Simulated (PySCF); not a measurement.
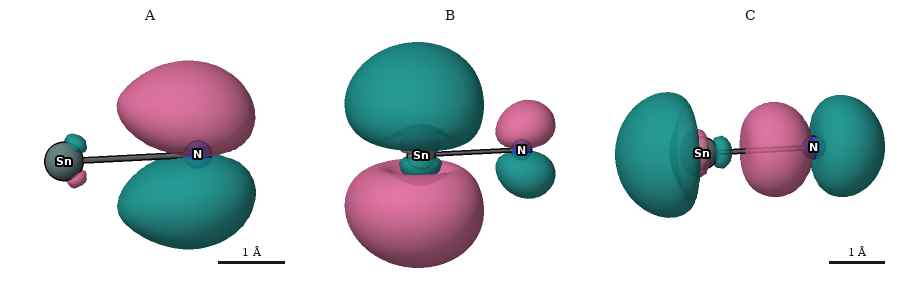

Figure 1: SnN (charge +1, triplet). Three frontier α-spin orbitals, each drawn at the value that holds 80 % of its norm (teal and pink are the two phases), in no order; of a degenerate pair one member is drawn.

Core potentials replace the inner electrons of Sn.

Computed with PBE0/def2-TZVPPD, non-relativistic Hamiltonian with scalar-relativistic core potentials where named, at a bond length of 2.117 Å in PySCF 2.14.0.

Question: Name the orbitals and rank them from lowest to highest energy.

Answer: Orbital A: π, occupied in this spin, −15.44 eV; mainly on N (90 %).
Orbital C: σ, occupied in this spin, −14.06 eV; shared between the atoms (Sn 40 %, N 60 %).
Orbital B: π, empty in this spin, −9.17 eV; mainly on Sn (95 %).
